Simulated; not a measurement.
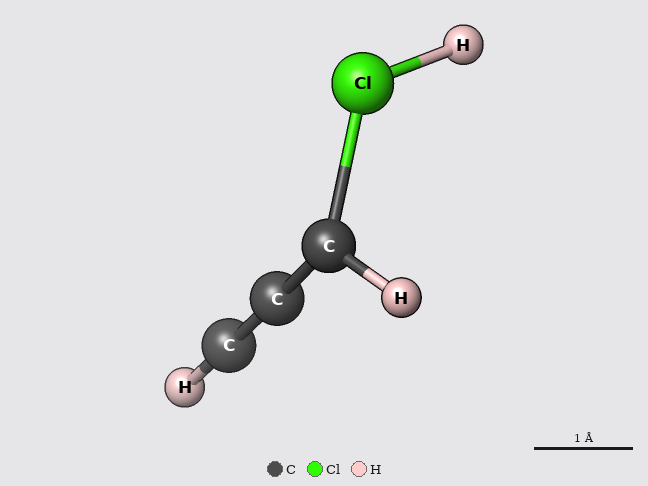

Rendered structure (ball-and-stick style).

Computed geometry: PBE0-D4/def2-TZVP optimisation. No frequency run is at hand to confirm it as a minimum.

What does the picture show?

The molecule is C3H3Cl. This geometry has C1 symmetry. Coordination, clear cases only: 2 C linear; 1 Cl bent.

The parts below concern this one geometry. Atoms keep their numbers from picture to picture.

### Geometry

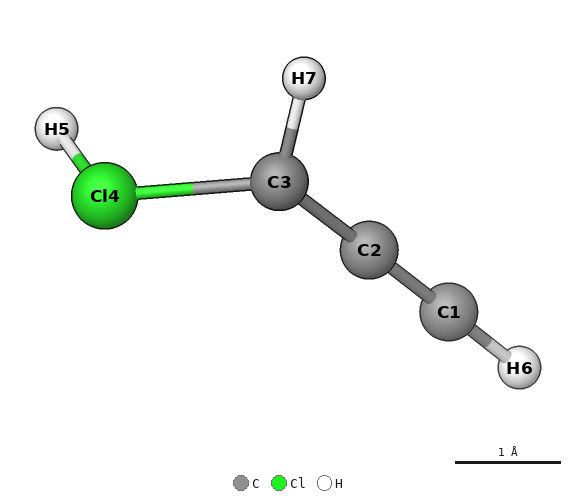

No frequency run is at hand to confirm it as a minimum.

List the bonds and their lengths.

```json
{"bond": "C1–C2", "length (Å)": "1.210"}
{"bond": "C1–H6", "length (Å)": "1.063"}
{"bond": "C2–C3", "length (Å)": "1.395"}
{"bond": "C3–Cl4", "length (Å)": "1.704"}
{"bond": "C3–H7", "length (Å)": "1.081"}
{"bond": "Cl4–H5", "length (Å)": "1.374"}
```

### Electronic properties

No frequency run is at hand to confirm it as a minimum. Properties computed with RKS PBE0-D4/def2-TZVPP.

What is the HOMO–LUMO gap?

4.49 eV.

Estimate the HOMO energy (Kohn–Sham orbital).

−5.58 eV.

Give the dispersion correction at this level.

−10.4 kJ/mol.

### Dipole moment

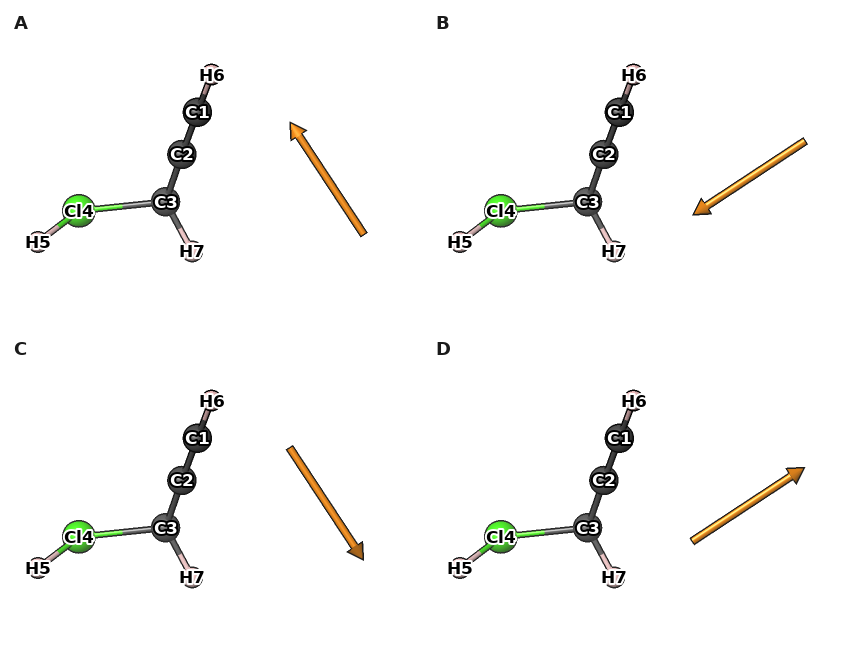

The same molecule four times, each with an arrow. No frequency run is at hand to confirm it as a minimum. Level of theory: RKS PBE0-D4/def2-TZVP.

Which arrow points along the dipole moment, from the negative to the positive end?

B. The dipole moment is 2.85 D; it points from the side of H6 to the side of H5 (the outermost atoms at the two ends).

### Charges

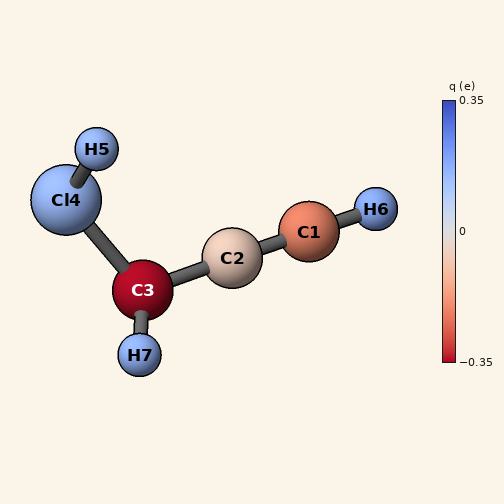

Atoms are coloured by their Mulliken charges. No frequency run is at hand to confirm it as a minimum. Level of theory: RKS PBE0-D4/def2-TZVP.

Which atom carries the highest charge (most positive or least negative)?

H6 (0.17 e).

And the lowest?

C3 (−0.34 e).

Give the Mulliken charges atom by atom.

```csv
atom,value (e)
C1,−0.20
C2,−0.06
C3,−0.34
Cl4,0.14
H5,0.14
H6,0.17
H7,0.15
```

Mulliken values depend strongly on the basis set and can even reverse the polarity of a bond.

Wall-clock times with 7 atoms in the input: PBE0-D4/def2-TZVPP, 2 s; PBE0-D4/def2-TZVP, 21 s. They ran on 2 threads of Arm Neoverse V2. Launch command: `dft run in.yaml --threads 2 --pin off --events-out ev --progress --plain --max-ram 4352MiB`. This isn't a like-for-like benchmark. The hosts were shared with other jobs. The program was a development build.
